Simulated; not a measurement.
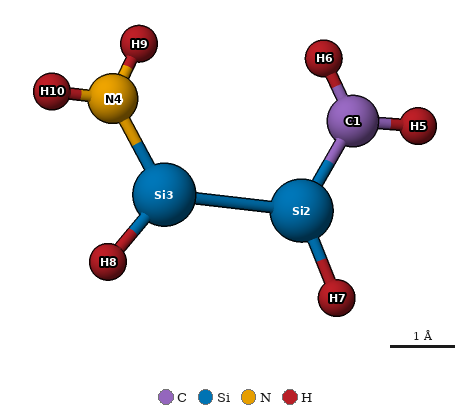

**Figure 1.** The structure as given in the input (ball-and-stick view, seen at a tilt; atoms are numbered from 1 in the order of the input).

**Molecular dynamics, with input and output: CH₆NSi₂ (charge +1) (part 1 of 3)**

CH₆NSi₂, charge +1, SMILES C=[SiH][SiH+]N, computed with RKS PBE-D4/6-31G.

It belongs to a series of runs on one base structure; here: dynamics from the start. Figures and captions count atoms from 1; the log counts them from 0 in places.

### Input
```yaml
crystal:
  periodic: [false, false, false]
  atoms:
    - { symbol: C, position_ang: [-0.804379, 1.479292, -1.350212] }
    - { symbol: Si, position_ang: [-0.377278, -0.225935, -1.410239] }
    - { symbol: Si, position_ang: [0.460669, -1.201322, 0.508067] }
    - { symbol: "N", position_ang: [0.697805, -0.305051, 1.958925] }
    - { symbol: H, position_ang: [-1.207174, 1.977701, -2.238888] }
    - { symbol: H, position_ang: [-0.699261, 2.104168, -0.458667] }
    - { symbol: H, position_ang: [-0.494704, -1.149492, -2.579872] }
    - { symbol: H, position_ang: [0.866008, -2.633262, 0.697756] }
    - { symbol: H, position_ang: [0.49226, 0.690539, 2.062527] }
    - { symbol: H, position_ang: [1.066074, -0.736638, 2.810613] }
total_charge: 1
basis:
  gaussian: { orbitals: "6-31G" }
hamiltonian:
  xc: pbe
  dispersion: d4
md:
  timestep: 0.5
  n_steps: 250
  ensemble: nve
  temperature: 200.0
  initial_velocities: maxwell_boltzmann
  seed: 150828
scf:
  lower_state_search: "off"
```

Run on 1 thread of an x86-64 CPU, shared host.

Run as:
```bash
dft run input.yaml --threads 1 --pin off --max-ram 2048MiB --backend cpu --events-out ev --progress --plain --runs-dir out
```

### Output
```
Engine: dft, x86_64-unknown-linux-gnu
Functional definition: PBE
  parameter kappa = 0.804
  parameter beta = 0.06672455060314922
  exchange = pbe_x(kappa = kappa, mu = beta*pi^2/3)
  correlation = pbe_c(beta = beta)
these checks for a lower state are left out or cut short: stability, starts, cluster_reference, orbital_swaps, neighbouring_geometries, increment
775 factors; integrals over basis functions are off by at most 2.2e-4 eV
mean field evaluation 1: about -18329.1871 eV, gradient 1.1e2 eV
mean field evaluation 2: about -18187.7342 eV, gradient 2.0e2 eV
mean field evaluation 4: about -18354.9906 eV, gradient 2.3e1 eV
mean field evaluation 8: about -18357.6159 eV, gradient 3.9e-1 eV
mean field evaluation 16: about -18357.6061 eV, gradient 1.3e-5 eV
mean field -18357.60614366 eV, -674.6295825472 hartree, gradient 4.9e-6 eV, S^2 0.000000; 0 other end points of the search recorded, 0 dependent functions left out
the calculation of the forces begins
reference -18357.60617921 eV, -674.6295838535 hartree; 23, 23 occupied and 33, 33 virtual orbitals, 775 factors
md step     0: t =     0.00 fs  T =   200.0 K  F+E_penalty+E_count = -18357.81177564 eV  E_kin = 0.206816 eV  conserved = -18357.60495964 eV  (16 SCF iters)
these checks for a lower state are left out or cut short: stability, starts, cluster_reference, orbital_swaps, neighbouring_geometries, increment
775 factors; integrals over basis functions are off by at most 2.2e-4 eV
mean field -18357.60128776 eV, -674.6294040960 hartree, gradient 2.3e-6 eV, S^2 0.000000; 0 other end points of the search recorded, 0 dependent functions left out
the calculation of the forces begins
reference -18357.60132330 eV, -674.6294054022 hartree; 23, 23 occupied and 33, 33 virtual orbitals, 775 factors
md step     1: t =     0.50 fs  T =   195.3 K  F+E_penalty+E_count = -18357.80685908 eV  E_kin = 0.201984 eV  conserved = -18357.60487459 eV  (21 SCF iters)
[... from here on the SCF iterations and repeated set-up lines of each step are left out, up to the last step ...]
md step     2: t =     1.00 fs  T =   182.5 K  F+E_penalty+E_count = -18357.79342530 eV  E_kin = 0.188752 eV  conserved = -18357.60467312 eV  (21 SCF iters)
md step     3: t =     1.50 fs  T =   164.6 K  F+E_penalty+E_count = -18357.77457978 eV  E_kin = 0.170168 eV  conserved = -18357.60441128 eV  (21 SCF iters)
md step     4: t =     2.00 fs  T =   145.3 K  F+E_penalty+E_count = -18357.75437191 eV  E_kin = 0.150204 eV  conserved = -18357.60416765 eV  (21 SCF iters)
md step     5: t =     2.50 fs  T =   128.2 K  F+E_penalty+E_count = -18357.73657985 eV  E_kin = 0.132567 eV  conserved = -18357.60401326 eV  (21 SCF iters)
md step     6: t =     3.00 fs  T =   115.7 K  F+E_penalty+E_count = -18357.72362033 eV  E_kin = 0.119640 eV  conserved = -18357.60398049 eV  (15 SCF iters)
md step     7: t =     3.50 fs  T =   108.3 K  F+E_penalty+E_count = -18357.71604368 eV  E_kin = 0.111992 eV  conserved = -18357.60405128 eV  (15 SCF iters)
md step     8: t =     4.00 fs  T =   105.0 K  F+E_penalty+E_count = -18357.71279374 eV  E_kin = 0.108622 eV  conserved = -18357.60417185 eV  (21 SCF iters)
md step     9: t =     4.50 fs  T =   104.2 K  F+E_penalty+E_count = -18357.71201686 eV  E_kin = 0.107734 eV  conserved = -18357.60428335 eV  (21 SCF iters)
md step    10: t =     5.00 fs  T =   104.1 K  F+E_penalty+E_count = -18357.71196352 eV  E_kin = 0.107615 eV  conserved = -18357.60434850 eV  (21 SCF iters)
md step    11: t =     5.50 fs  T =   103.7 K  F+E_penalty+E_count = -18357.71157809 eV  E_kin = 0.107217 eV  conserved = -18357.60436113 eV  (21 SCF iters)
md step    12: t =     6.00 fs  T =   102.8 K  F+E_penalty+E_count = -18357.71062110 eV  E_kin = 0.106282 eV  conserved = -18357.60433894 eV  (21 SCF iters)
md step    13: t =     6.50 fs  T =   101.6 K  F+E_penalty+E_count = -18357.70941667 eV  E_kin = 0.105107 eV  conserved = -18357.60430917 eV  (21 SCF iters)
md step    14: t =     7.00 fs  T =   100.7 K  F+E_penalty+E_count = -18357.70843798 eV  E_kin = 0.104142 eV  conserved = -18357.60429559 eV  (22 SCF iters)
md step    15: t =     7.50 fs  T =   100.2 K  F+E_penalty+E_count = -18357.70793425 eV  E_kin = 0.103624 eV  conserved = -18357.60431044 eV  (22 SCF iters)
md step    16: t =     8.00 fs  T =   100.0 K  F+E_penalty+E_count = -18357.70772651 eV  E_kin = 0.103374 eV  conserved = -18357.60435301 eV  (22 SCF iters)
md step    17: t =     8.50 fs  T =    99.4 K  F+E_penalty+E_count = -18357.70720884 eV  E_kin = 0.102798 eV  conserved = -18357.60441121 eV  (22 SCF iters)
md step    18: t =     9.00 fs  T =    97.7 K  F+E_penalty+E_count = -18357.70552872 eV  E_kin = 0.101062 eV  conserved = -18357.60446631 eV  (21 SCF iters)
md step    19: t =     9.50 fs  T =    94.2 K  F+E_penalty+E_count = -18357.70187972 eV  E_kin = 0.097382 eV  conserved = -18357.60449791 eV  (21 SCF iters)
md step    20: t =    10.00 fs  T =    88.3 K  F+E_penalty+E_count = -18357.69582663 eV  E_kin = 0.091338 eV  conserved = -18357.60448863 eV  (21 SCF iters)
md step    21: t =    10.50 fs  T =    80.4 K  F+E_penalty+E_count = -18357.68758278 eV  E_kin = 0.083154 eV  conserved = -18357.60442830 eV  (21 SCF iters)
md step    22: t =    11.00 fs  T =    71.4 K  F+E_penalty+E_count = -18357.67816356 eV  E_kin = 0.073844 eV  conserved = -18357.60431990 eV  (21 SCF iters)
md step    23: t =    11.50 fs  T =    63.0 K  F+E_penalty+E_count = -18357.66933302 eV  E_kin = 0.065150 eV  conserved = -18357.60418319 eV  (21 SCF iters)
md step    24: t =    12.00 fs  T =    57.3 K  F+E_penalty+E_count = -18357.66327919 eV  E_kin = 0.059223 eV  conserved = -18357.60405587 eV  (15 SCF iters)
md step    25: t =    12.50 fs  T =    56.1 K  F+E_penalty+E_count = -18357.66201105 eV  E_kin = 0.058025 eV  conserved = -18357.60398593 eV  (15 SCF iters)
md step    26: t =    13.00 fs  T =    60.5 K  F+E_penalty+E_count = -18357.66660914 eV  E_kin = 0.062596 eV  conserved = -18357.60401279 eV  (15 SCF iters)
md step    27: t =    13.50 fs  T =    70.1 K  F+E_penalty+E_count = -18357.67662313 eV  E_kin = 0.072479 eV  conserved = -18357.60414443 eV  (14 SCF iters)
md step    28: t =    14.00 fs  T =    82.8 K  F+E_penalty+E_count = -18357.68995844 eV  E_kin = 0.085612 eV  conserved = -18357.60434643 eV  (15 SCF iters)
md step    29: t =    14.50 fs  T =    95.6 K  F+E_penalty+E_count = -18357.70341401 eV  E_kin = 0.098861 eV  conserved = -18357.60455266 eV  (22 SCF iters)
md step    30: t =    15.00 fs  T =   105.4 K  F+E_penalty+E_count = -18357.71370067 eV  E_kin = 0.109006 eV  conserved = -18357.60469447 eV  (21 SCF iters)
md step    31: t =    15.50 fs  T =   110.0 K  F+E_penalty+E_count = -18357.71850638 eV  E_kin = 0.113777 eV  conserved = -18357.60472932 eV  (21 SCF iters)
md step    32: t =    16.00 fs  T =   108.8 K  F+E_penalty+E_count = -18357.71717549 eV  E_kin = 0.112522 eV  conserved = -18357.60465317 eV  (21 SCF iters)
md step    33: t =    16.50 fs  T =   102.8 K  F+E_penalty+E_count = -18357.71079909 eV  E_kin = 0.106304 eV  conserved = -18357.60449474 eV  (21 SCF iters)
md step    34: t =    17.00 fs  T =    94.3 K  F+E_penalty+E_count = -18357.70178721 eV  E_kin = 0.097486 eV  conserved = -18357.60430089 eV  (21 SCF iters)
md step    35: t =    17.50 fs  T =    86.1 K  F+E_penalty+E_count = -18357.69314889 eV  E_kin = 0.089029 eV  conserved = -18357.60411952 eV  (14 SCF iters)
md step    36: t =    18.00 fs  T =    81.0 K  F+E_penalty+E_count = -18357.68773048 eV  E_kin = 0.083741 eV  conserved = -18357.60398958 eV  (14 SCF iters)
md step    37: t =    18.50 fs  T =    80.9 K  F+E_penalty+E_count = -18357.68758490 eV  E_kin = 0.083649 eV  conserved = -18357.60393574 eV  (14 SCF iters)
md step    38: t =    19.00 fs  T =    86.6 K  F+E_penalty+E_count = -18357.69356431 eV  E_kin = 0.089598 eV  conserved = -18357.60396678 eV  (14 SCF iters)
md step    39: t =    19.50 fs  T =    97.8 K  F+E_penalty+E_count = -18357.70516899 eV  E_kin = 0.101092 eV  conserved = -18357.60407712 eV  (14 SCF iters)
md step    40: t =    20.00 fs  T =   112.6 K  F+E_penalty+E_count = -18357.72064889 eV  E_kin = 0.116404 eV  conserved = -18357.60424443 eV  (21 SCF iters)
md step    41: t =    20.50 fs  T =   128.5 K  F+E_penalty+E_count = -18357.73735675 eV  E_kin = 0.132922 eV  conserved = -18357.60443450 eV  (21 SCF iters)
md step    42: t =    21.00 fs  T =   142.8 K  F+E_penalty+E_count = -18357.75230741 eV  E_kin = 0.147704 eV  conserved = -18357.60460371 eV  (21 SCF iters)
md step    43: t =    21.50 fs  T =   152.9 K  F+E_penalty+E_count = -18357.76286877 eV  E_kin = 0.158159 eV  conserved = -18357.60470975 eV  (21 SCF iters)
md step    44: t =    22.00 fs  T =   157.3 K  F+E_penalty+E_count = -18357.76742202 eV  E_kin = 0.162697 eV  conserved = -18357.60472530 eV  (21 SCF iters)
md step    45: t =    22.50 fs  T =   155.8 K  F+E_penalty+E_count = -18357.76577379 eV  E_kin = 0.161122 eV  conserved = -18357.60465141 eV  (21 SCF iters)
md step    46: t =    23.00 fs  T =   149.5 K  F+E_penalty+E_count = -18357.75912187 eV  E_kin = 0.154599 eV  conserved = -18357.60452259 eV  (21 SCF iters)
md step    47: t =    23.50 fs  T =   140.4 K  F+E_penalty+E_count = -18357.74952513 eV  E_kin = 0.145135 eV  conserved = -18357.60439003 eV  (21 SCF iters)
md step    48: t =    24.00 fs  T =   130.4 K  F+E_penalty+E_count = -18357.73909946 eV  E_kin = 0.134800 eV  conserved = -18357.60429941 eV  (21 SCF iters)
md step    49: t =    24.50 fs  T =   120.9 K  F+E_penalty+E_count = -18357.72932200 eV  E_kin = 0.125056 eV  conserved = -18357.60426558 eV  (22 SCF iters)
md step    50: t =    25.00 fs  T =   112.7 K  F+E_penalty+E_count = -18357.72079335 eV  E_kin = 0.116523 eV  conserved = -18357.60427009 eV  (22 SCF iters)
md step    51: t =    25.50 fs  T =   105.6 K  F+E_penalty+E_count = -18357.71350009 eV  E_kin = 0.109221 eV  conserved = -18357.60427930 eV  (21 SCF iters)
md step    52: t =    26.00 fs  T =    99.6 K  F+E_penalty+E_count = -18357.70731331 eV  E_kin = 0.103044 eV  conserved = -18357.60426931 eV  (21 SCF iters)
md step    53: t =    26.50 fs  T =    94.9 K  F+E_penalty+E_count = -18357.70236436 eV  E_kin = 0.098127 eV  conserved = -18357.60423760 eV  (21 SCF iters)
md step    54: t =    27.00 fs  T =    91.8 K  F+E_penalty+E_count = -18357.69910514 eV  E_kin = 0.094906 eV  conserved = -18357.60419936 eV  (21 SCF iters)
md step    55: t =    27.50 fs  T =    90.8 K  F+E_penalty+E_count = -18357.69809516 eV  E_kin = 0.093920 eV  conserved = -18357.60417474 eV  (21 SCF iters)
md step    56: t =    28.00 fs  T =    92.4 K  F+E_penalty+E_count = -18357.69969592 eV  E_kin = 0.095517 eV  conserved = -18357.60417859 eV  (15 SCF iters)
md step    57: t =    28.50 fs  T =    96.3 K  F+E_penalty+E_count = -18357.70383503 eV  E_kin = 0.099620 eV  conserved = -18357.60421526 eV  (15 SCF iters)
md step    58: t =    29.00 fs  T =   102.2 K  F+E_penalty+E_count = -18357.70991463 eV  E_kin = 0.105632 eV  conserved = -18357.60428233 eV  (15 SCF iters)
md step    59: t =    29.50 fs  T =   108.8 K  F+E_penalty+E_count = -18357.71684281 eV  E_kin = 0.112471 eV  conserved = -18357.60437188 eV  (21 SCF iters)
md step    60: t =    30.00 fs  T =   114.8 K  F+E_penalty+E_count = -18357.72315431 eV  E_kin = 0.118682 eV  conserved = -18357.60447271 eV  (21 SCF iters)
md step    61: t =    30.50 fs  T =   118.6 K  F+E_penalty+E_count = -18357.72719860 eV  E_kin = 0.122630 eV  conserved = -18357.60456901 eV  (20 SCF iters)
md step    62: t =    31.00 fs  T =   118.7 K  F+E_penalty+E_count = -18357.72740977 eV  E_kin = 0.122771 eV  conserved = -18357.60463895 eV  (20 SCF iters)
md step    63: t =    31.50 fs  T =   114.1 K  F+E_penalty+E_count = -18357.72267057 eV  E_kin = 0.118015 eV  conserved = -18357.60465602 eV  (20 SCF iters)
md step    64: t =    32.00 fs  T =   104.6 K  F+E_penalty+E_count = -18357.71273427 eV  E_kin = 0.108137 eV  conserved = -18357.60459681 eV  (20 SCF iters)
md step    65: t =    32.50 fs  T =    91.0 K  F+E_penalty+E_count = -18357.69857934 eV  E_kin = 0.094125 eV  conserved = -18357.60445393 eV  (20 SCF iters)
md step    66: t =    33.00 fs  T =    75.7 K  F+E_penalty+E_count = -18357.68249838 eV  E_kin = 0.078249 eV  conserved = -18357.60424913 eV  (20 SCF iters)
md step    67: t =    33.50 fs  T =    61.6 K  F+E_penalty+E_count = -18357.66773589 eV  E_kin = 0.063701 eV  conserved = -18357.60403471 eV  (14 SCF iters)
md step    68: t =    34.00 fs  T =    52.0 K  F+E_penalty+E_count = -18357.65765648 eV  E_kin = 0.053777 eV  conserved = -18357.60387962 eV  (14 SCF iters)
md step    69: t =    34.50 fs  T =    49.2 K  F+E_penalty+E_count = -18357.65468154 eV  E_kin = 0.050843 eV  conserved = -18357.60383890 eV  (14 SCF iters)
md step    70: t =    35.00 fs  T =    53.7 K  F+E_penalty+E_count = -18357.65944434 eV  E_kin = 0.055517 eV  conserved = -18357.60392768 eV  (15 SCF iters)
md step    71: t =    35.50 fs  T =    64.3 K  F+E_penalty+E_count = -18357.67056220 eV  E_kin = 0.066448 eV  conserved = -18357.60411390 eV  (15 SCF iters)
md step    72: t =    36.00 fs  T =    78.1 K  F+E_penalty+E_count = -18357.68512713 eV  E_kin = 0.080792 eV  conserved = -18357.60433561 eV  (22 SCF iters)
md step    73: t =    36.50 fs  T =    92.0 K  F+E_penalty+E_count = -18357.69965904 eV  E_kin = 0.095130 eV  conserved = -18357.60452929 eV  (22 SCF iters)
md step    74: t =    37.00 fs  T =   102.9 K  F+E_penalty+E_count = -18357.71109918 eV  E_kin = 0.106448 eV  conserved = -18357.60465150 eV  (22 SCF iters)
md step    75: t =    37.50 fs  T =   109.1 K  F+E_penalty+E_count = -18357.71750747 eV  E_kin = 0.112821 eV  conserved = -18357.60468616 eV  (22 SCF iters)
md step    76: t =    38.00 fs  T =   110.0 K  F+E_penalty+E_count = -18357.71833738 eV  E_kin = 0.113697 eV  conserved = -18357.60464000 eV  (22 SCF iters)
md step    77: t =    38.50 fs  T =   106.2 K  F+E_penalty+E_count = -18357.71434153 eV  E_kin = 0.109807 eV  conserved = -18357.60453445 eV  (22 SCF iters)
md step    78: t =    39.00 fs  T =    99.4 K  F+E_penalty+E_count = -18357.70723261 eV  E_kin = 0.102835 eV  conserved = -18357.60439784 eV  (21 SCF iters)
md step    79: t =    39.50 fs  T =    91.8 K  F+E_penalty+E_count = -18357.69922049 eV  E_kin = 0.094959 eV  conserved = -18357.60426118 eV  (21 SCF iters)
md step    80: t =    40.00 fs  T =    85.4 K  F+E_penalty+E_count = -18357.69250775 eV  E_kin = 0.088354 eV  conserved = -18357.60415420 eV  (15 SCF iters)
md step    81: t =    40.50 fs  T =    81.9 K  F+E_penalty+E_count = -18357.68880976 eV  E_kin = 0.084709 eV  conserved = -18357.60410088 eV  (15 SCF iters)
md step    82: t =    41.00 fs  T =    82.1 K  F+E_penalty+E_count = -18357.68897419 eV  E_kin = 0.084860 eV  conserved = -18357.60411452 eV  (15 SCF iters)
md step    83: t =    41.50 fs  T =    85.7 K  F+E_penalty+E_count = -18357.69278908 eV  E_kin = 0.088598 eV  conserved = -18357.60419085 eV  (15 SCF iters)
md step    84: t =    42.00 fs  T =    91.6 K  F+E_penalty+E_count = -18357.69907055 eV  E_kin = 0.094765 eV  conserved = -18357.60430517 eV  (21 SCF iters)
md step    85: t =    42.50 fs  T =    98.3 K  F+E_penalty+E_count = -18357.70605829 eV  E_kin = 0.101640 eV  conserved = -18357.60441798 eV  (21 SCF iters)
md step    86: t =    43.00 fs  T =   104.0 K  F+E_penalty+E_count = -18357.71202743 eV  E_kin = 0.107538 eV  conserved = -18357.60448909 eV  (22 SCF iters)
md step    87: t =    43.50 fs  T =   107.7 K  F+E_penalty+E_count = -18357.71589539 eV  E_kin = 0.111399 eV  conserved = -18357.60449637 eV  (22 SCF iters)
md step    88: t =    44.00 fs  T =   109.4 K  F+E_penalty+E_count = -18357.71754472 eV  E_kin = 0.113096 eV  conserved = -18357.60444839 eV  (22 SCF iters)
md step    89: t =    44.50 fs  T =   109.6 K  F+E_penalty+E_count = -18357.71768116 eV  E_kin = 0.113300 eV  conserved = -18357.60438117 eV  (21 SCF iters)
md step    90: t =    45.00 fs  T =   109.2 K  F+E_penalty+E_count = -18357.71728610 eV  E_kin = 0.112948 eV  conserved = -18357.60433769 eV  (21 SCF iters)
md step    91: t =    45.50 fs  T =   108.9 K  F+E_penalty+E_count = -18357.71697066 eV  E_kin = 0.112628 eV  conserved = -18357.60434254 eV  (21 SCF iters)
md step    92: t =    46.00 fs  T =   108.5 K  F+E_penalty+E_count = -18357.71660886 eV  E_kin = 0.112220 eV  conserved = -18357.60438864 eV  (21 SCF iters)
md step    93: t =    46.50 fs  T =   107.3 K  F+E_penalty+E_count = -18357.71545034 eV  E_kin = 0.111008 eV  conserved = -18357.60444275 eV  (21 SCF iters)
md step    94: t =    47.00 fs  T =   104.6 K  F+E_penalty+E_count = -18357.71262282 eV  E_kin = 0.108156 eV  conserved = -18357.60446661 eV  (21 SCF iters)
md step    95: t =    47.50 fs  T =    99.9 K  F+E_penalty+E_count = -18357.70772344 eV  E_kin = 0.103288 eV  conserved = -18357.60443578 eV  (21 SCF iters)
md step    96: t =    48.00 fs  T =    93.7 K  F+E_penalty+E_count = -18357.70120124 eV  E_kin = 0.096852 eV  conserved = -18357.60434951 eV  (20 SCF iters)
md step    97: t =    48.50 fs  T =    87.2 K  F+E_penalty+E_count = -18357.69437560 eV  E_kin = 0.090146 eV  conserved = -18357.60422914 eV  (20 SCF iters)
md step    98: t =    49.00 fs  T =    82.2 K  F+E_penalty+E_count = -18357.68911287 eV  E_kin = 0.085005 eV  conserved = -18357.60410808 eV  (15 SCF iters)
md step    99: t =    49.50 fs  T =    80.5 K  F+E_penalty+E_count = -18357.68730356 eV  E_kin = 0.083283 eV  conserved = -18357.60402085 eV  (15 SCF iters)
md step   100: t =    50.00 fs  T =    83.5 K  F+E_penalty+E_count = -18357.69031420 eV  E_kin = 0.086320 eV  conserved = -18357.60399421 eV  (15 SCF iters)
md step   101: t =    50.50 fs  T =    91.4 K  F+E_penalty+E_count = -18357.69855909 eV  E_kin = 0.094517 eV  conserved = -18357.60404163 eV  (14 SCF iters)
md step   102: t =    51.00 fs  T =   103.6 K  F+E_penalty+E_count = -18357.71128350 eV  E_kin = 0.107122 eV  conserved = -18357.60416108 eV  (15 SCF iters)
md step   103: t =    51.50 fs  T =   118.2 K  F+E_penalty+E_count = -18357.72659758 eV  E_kin = 0.122263 eV  conserved = -18357.60433505 eV  (21 SCF iters)
md step   104: t =    52.00 fs  T =   132.7 K  F+E_penalty+E_count = -18357.74176377 eV  E_kin = 0.137232 eV  conserved = -18357.60453147 eV  (21 SCF iters)
```

The PBE-D4/6-31G dynamics run behind this (10 atoms in its input) needed 8.9 min of wall time on one thread (processor not recorded). The program was a development build.
